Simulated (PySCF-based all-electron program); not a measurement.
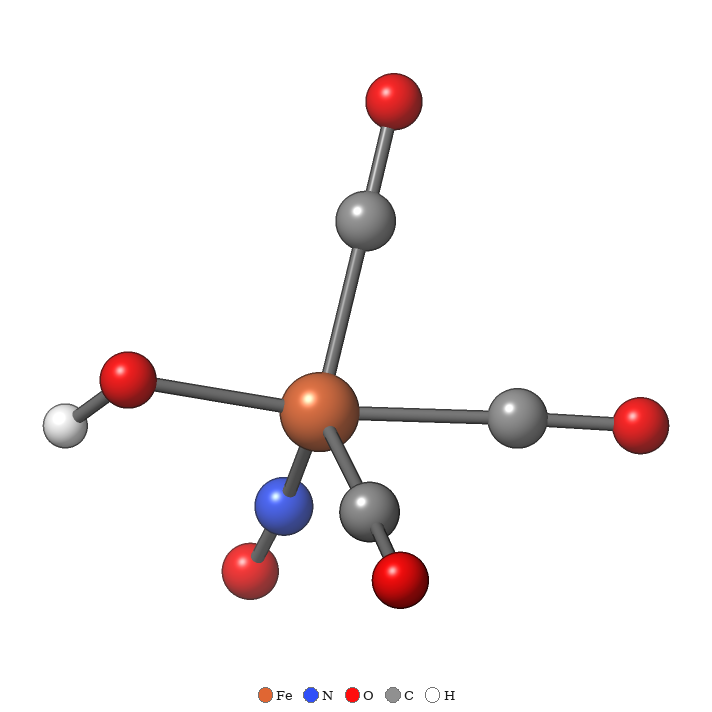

Figure drawn from computed geometries-based all-electron program.

A ball-and-stick model of a molecule.

The species is neutral and a spin singlet. Geometry: a fixed input geometry, not necessarily a minimum.

What does the picture show?

The molecule is C₃HFeNO₅. Coordination: 1 Fe trigonal bipyramidal; 1 N linear; 1 O bent; 3 C linear.
